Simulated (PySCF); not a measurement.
Consider C$_{7}$H$_{10}$O (SMILES C=C/C=C\C=C\CO).

Input

```
{"job": {"kind": "nmr", "xc": "PBE0", "basis": "pcSseg-1"}, "charge": 0, "multiplicity": 1}
C      3.450940     0.944018     0.321479
C      2.212299     0.478144     0.169744
C      1.760974    -0.753849     0.763234
C      0.529436    -1.289592     0.671545
C     -0.596595    -0.739925    -0.033520
C     -1.783558    -1.348336    -0.101266
C     -2.982843    -0.805448    -0.817003
O     -2.849809     0.514366    -1.280785
H      3.773044     1.866894    -0.129081
H      4.185148     0.413788     0.906165
H      1.505441     1.037844    -0.426349
H      2.509554    -1.286587     1.337239
H      0.340702    -2.231185     1.172595
H     -0.461900     0.205164    -0.540227
H     -1.940335    -2.306989     0.374963
H     -3.863435    -0.895445    -0.157881
H     -3.181605    -1.412214    -1.708283
H     -2.616217     1.077641    -0.534227
```

Run with:

```sh
OMP_NUM_THREADS=1 python probes_run.py task.json out
```

Geometry: GFN2-xTB.

Method: PBE0/pcSseg-1, SCF density, gas phase, non-relativistic in PySCF 2.14.0.

**What can the converged electron density and electron localisation function tell about the bonding?**

C–C (1.33 Å): ρ at the midpoint is about 2.3 e/Å³; the ELF peaks at about 0.95 between the atoms (a multiple bond).
C–O (1.41 Å): ρ at the midpoint is about 2.1 e/Å³, with its minimum of 1.8 e/Å³ about 0.5 Å from C; the ELF peaks at about 0.90 between the atoms (a shared but strongly polarised pair).
C–C (1.44 Å): ρ at the midpoint is about 1.9 e/Å³; the ELF peaks at about 0.95 between the atoms: a covalent bond.
C–C (1.50 Å): the density is about 1.8 e/Å³ at the midpoint; the ELF peaks at about 0.95 between the atoms; localised, covalent bonding.

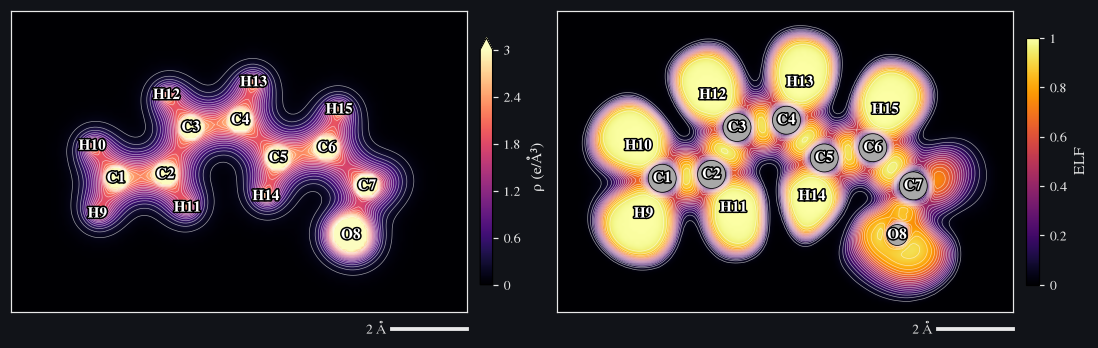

Computed electron density and electron localisation function on the plane of atoms C5, C6 and C7, in this order. Grey discs cover the atomic cores in the ELF map. 

Run time: the PBE0/pcSseg-1 NMR shielding run behind this (18 atoms in its input) took 35 s on one thread of Arm Neoverse V1, with a peak memory of 0.79 GiB. The host was shared with other jobs, which can slow a run.
